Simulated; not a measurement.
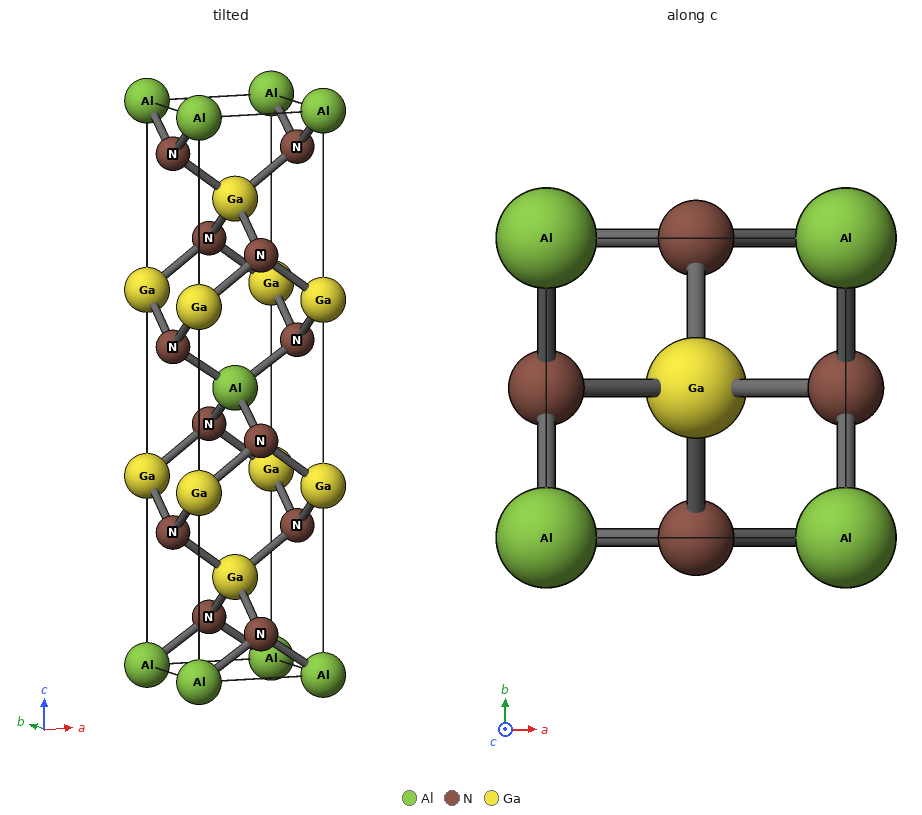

The crystal in a ball-and-stick representation, seen slightly off an axis and along the c axis. Lines trace the edges of the conventional unit cell.

AlGa2N3, space group I-4m2 (No. 119), a = 3.15 Å, b = 3.15 Å, c = 13.34 Å, α = 90.00°, β = 90.00°, γ = 90.00°.

Theory: difference of finished runs, DFT, HSE06, plane waves, PAW. Numerical settings: E_cut = 420 eV.

> Is the electronic structure metallic or gapped?

An insulator at this level, with a gap of 3.74 eV.

The structure was taken from a structure type filled with these elements by a generator (whether the compound takes this form wasn't checked). Earlier steps of the study, as a rule a relaxation of our own, may have changed the cell and positions, so they can lie some per cent off the listed ones. A calculation with the program used it as input.
